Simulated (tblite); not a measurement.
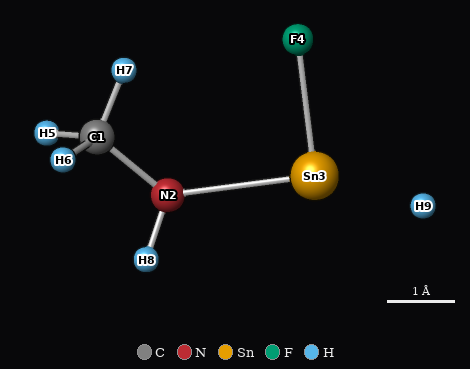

Fig. 1: The structure as given in the input (ball-and-stick view, seen at a tilt; atoms are numbered from 1 in the order of the input). Sticks mark near contacts.

**Energy and gradient calculation of CH$_{5}$FNSn (charge +1)**

CH$_{5}$FNSn, charge +1, computed with GFN2-xTB, R-SCC (tblite 0.8.0).

The geometry is that of the parent species in another charge or spin state. The geometry comes from this level: GFN2-xTB.

**Log**
```
E(total): -13.97464561 Eh
HOMO -16.4303 eV
LUMO -15.8391 eV, gap 0.5912 eV
|mu|: 6.8071 D, components -4.7052 -3.4099 3.5455
atom     charge      dE/dx        dE/dy        dE/dz   (Eh/bohr)
C 1     -0.0716    0.0030146    0.0088770   -0.0233695
N 2     -0.1518   -0.0086422   -0.0096106    0.0200908
Sn3      0.6290   -0.0056771   -0.0100064   -0.0038506
F 4     -0.2935    0.0080586    0.0038115   -0.0000617
H 5      0.2018    0.0012999    0.0020576    0.0001121
H 6      0.1277    0.0046127   -0.0002515    0.0040706
H 7      0.1580   -0.0061240    0.0019912    0.0033308
H 8      0.2221    0.0041910    0.0001021   -0.0023476
H 9      0.1782   -0.0007335    0.0030291    0.0020251
gradient norm 0.039556 Eh/bohr
```

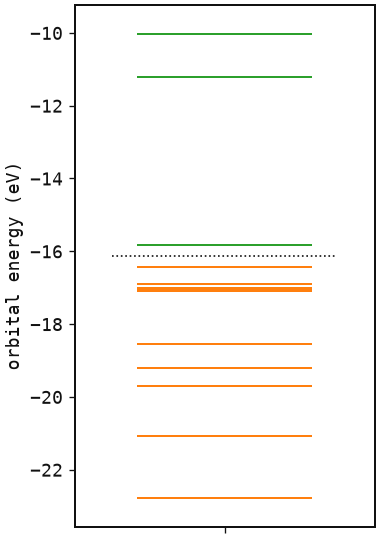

Fig. 2: Orbital energies near the frontier; the dotted line parts filled from empty levels, and levels within 0.02 eV of each other stand side by side. Highest filled −16.43 eV, lowest empty −15.84 eV, 0.59 eV apart.

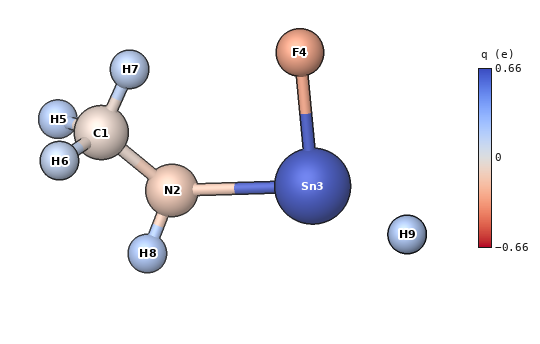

Fig. 3: Mulliken charges, as the colour of each atom (ball-and-stick view, seen at a tilt; atoms are numbered from 1 in the order of the input). By element: C −0.07, N −0.15, Sn +0.63, F −0.29 and H +0.13 to +0.22 e.

The run was set up as follows.

**The input (job.py)**
```python
# GFN2-xTB energy and gradient
import json
import numpy as np
from tblite.interface import Calculator
from tblite.interface import symbols_to_numbers

geometry = """
C     -0.202150     0.660170    -1.198220
N     -0.676520    -0.483390    -0.475610
Sn     0.290070    -1.153520     1.542720
F      2.138560    -0.358920     1.033560
H     -0.373960     0.498380    -2.269630
H     -0.708020     1.593460    -0.925740
H      0.871210     0.760120    -1.042110
H     -1.697020    -0.460820    -0.449650
H      0.357830    -1.055490     3.784670
"""
lines = [l.split() for l in geometry.strip().splitlines()]
symbols = [l[0] for l in lines]
numbers = np.array(symbols_to_numbers(symbols))
positions = np.array([l[1:4] for l in lines], float) / 0.52917721

xtb = Calculator("GFN2-xTB", numbers, positions, charge=1, uhf=0)
xtb.set("verbosity", 0)
xtb.set("accuracy", 0.1)
res = xtb.singlepoint()

print(f"E(total): {res.get('energy'):.8f} Eh")
eps = np.atleast_2d(res.get("orbital-energies")) * 27.211386
occ = np.atleast_2d(res.get("orbital-occupations"))
filled = occ.sum(axis=0) if eps.shape[0] == 1 else occ[0]
homo = np.nonzero(filled > 0.5)[0].max()
print(f"HOMO {eps[0, homo]:.4f} eV")
if homo + 1 < eps.shape[1]:
    print(f"LUMO {eps[0, homo + 1]:.4f} eV, gap {eps[0, homo + 1] - eps[0, homo]:.4f} eV")
mu = res.get("dipole") * 2.541746
print(f"|mu|: {np.linalg.norm(mu):.4f} D, components " + " ".join(f"{c:.4f}" for c in mu))
q = res.get("charges")
g = res.get("gradient")
print("atom     charge      dE/dx        dE/dy        dE/dz   (Eh/bohr)")
for i, s in enumerate(symbols):
    print(f"{s:<2}{i + 1:<3} {q[i]:9.4f} {g[i, 0]:12.7f} {g[i, 1]:12.7f} {g[i, 2]:12.7f}")
print(f"gradient norm {np.linalg.norm(g):.6f} Eh/bohr")
out = {k: np.asarray(res.get(k)).tolist() for k in ("energy", "gradient", "charges", "dipole", "orbital-energies", "orbital-occupations")}
out.update(symbols=symbols, positions=(positions * 0.529177210903).tolist())
json.dump(out, open("results.json", "w"))
```

Launch command:
```bash
python job.py
```

**Results in brief**

| quantity | value |
| --- | --- |
| outcome | converged |
| total energy | −13.974646 hartree |
| basis functions | 26 |
| largest force | 1.295 eV/Å |
| HOMO | −16.43 eV |
| LUMO | −15.84 eV |
| hardware | 1 thread of Intel Xeon @ 2.50GHz (Skylake/Cascade Lake), 189 GiB of memory available, shared host |
| peak memory | 0.067 GiB |

Run time: the tblite run behind this (9 atoms in its input) needed 0.41 s on one thread of Intel Xeon at 2.5 GHz (Skylake/Cascade Lake). The machine was shared with other jobs, which can slow a run.
